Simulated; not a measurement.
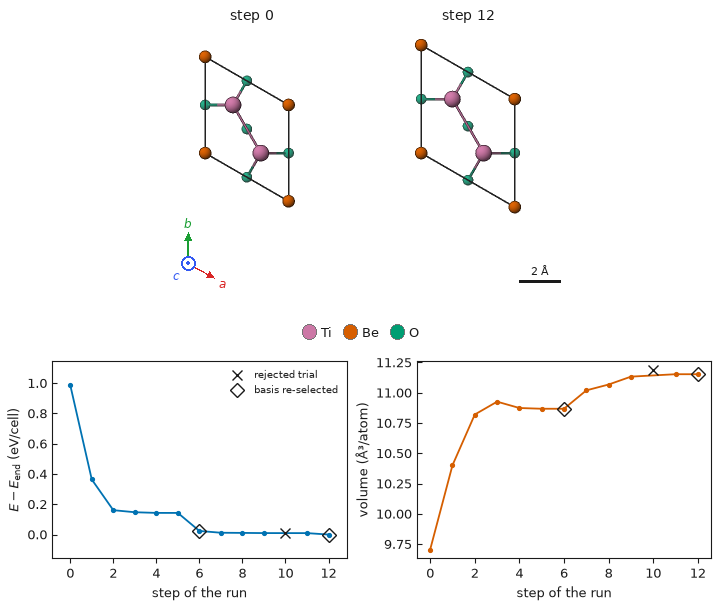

First and last geometry of a relaxation of solid Ti2BeO3 (built on the ScCo3B2 type) (coarse preliminary run), with the history of the run. A ball-and-stick model of the cell of the calculation, seen along the c axis.

Case: ScCo3B2 type (P6/mmm, No. 191).

Theory: DFT PBE, scalar-relativistic, plane waves, PAW. Set-up: plane-wave cutoff 420 eV; k-point mesh 6 × 6 × 6; occupations gaussian; smearing width 0.1 eV; no spin polarisation; cell and atoms relaxed; force threshold 0.04 eV/Å; at most 70 steps.

> Read the history and describe the run.

It converged. Over 9 accepted moves (12 points after the start) the energy falls by 0.987 eV per cell of the calculation. All forces vanish by symmetry, so only the cell relaxes. Pressure: 17.59 GPa at the start and −0.02 GPa at the end. The line search rejected the trial step at point 10 of the run, counted from 0. The SCF was repeated twice at an unchanged geometry on a basis and grid sized afresh for the cell, which shifted the energy by 0.119 eV per cell of the calculation at most. The atoms keep their places relative to the cell (all moves are under 0.005 Å). Cell: a = b 4.798 → 5.382 Å (+12.2 %), c 2.921 → 2.667 Å (−8.7 %). Volume +14.9 %. Some distances before and after: Ti–Ti 2.770 → 3.108 Å, Ti–Ti 2.921 → 2.667 Å, O–Ti 2.013 → 2.048 Å. Among the angles between lasting bonds that change: Ti–O–Ti 93.0° → 81.3°, Ti–O–Ti 87.0° → 98.7°. The space group stays P6/mmm (No. 191). Cost: 43 s on 1 thread of Arm Neoverse V2, with other jobs on the host, peak memory 0.36 GiB.

```json
{"step": "0", "E − E(0), meV/atom": "0.00", "pressure, GPa": "17.59", "volume, Å³/atom": "9.706", "note": ""}
{"step": "1", "E − E(0), meV/atom": "-103.94", "pressure, GPa": "5.09", "volume, Å³/atom": "10.402", "note": ""}
{"step": "2", "E − E(0), meV/atom": "-137.72", "pressure, GPa": "-0.09", "volume, Å³/atom": "10.820", "note": ""}
{"step": "3", "E − E(0), meV/atom": "-139.98", "pressure, GPa": "-0.91", "volume, Å³/atom": "10.926", "note": ""}
{"step": "4", "E − E(0), meV/atom": "-140.71", "pressure, GPa": "-0.24", "volume, Å³/atom": "10.874", "note": ""}
{"step": "5", "E − E(0), meV/atom": "-140.74", "pressure, GPa": "-0.09", "volume, Å³/atom": "10.868", "note": ""}
{"step": "6", "E − E(0), meV/atom": "-160.60", "pressure, GPa": "2.38", "volume, Å³/atom": "10.868", "note": "same geometry, new basis"}
{"step": "7", "E − E(0), meV/atom": "-162.57", "pressure, GPa": "0.54", "volume, Å³/atom": "11.020", "note": ""}
{"step": "8", "E − E(0), meV/atom": "-162.73", "pressure, GPa": "0.08", "volume, Å³/atom": "11.068", "note": ""}
{"step": "9", "E − E(0), meV/atom": "-162.94", "pressure, GPa": "-0.20", "volume, Å³/atom": "11.133", "note": ""}
{"step": "10", "E − E(0), meV/atom": "-162.66", "pressure, GPa": "-0.17", "volume, Å³/atom": "11.187", "note": "rejected"}
{"step": "11", "E − E(0), meV/atom": "-162.97", "pressure, GPa": "-0.09", "volume, Å³/atom": "11.153", "note": ""}
{"step": "12", "E − E(0), meV/atom": "-164.55", "pressure, GPa": "-0.02", "volume, Å³/atom": "11.153", "note": "same geometry, new basis"}
```
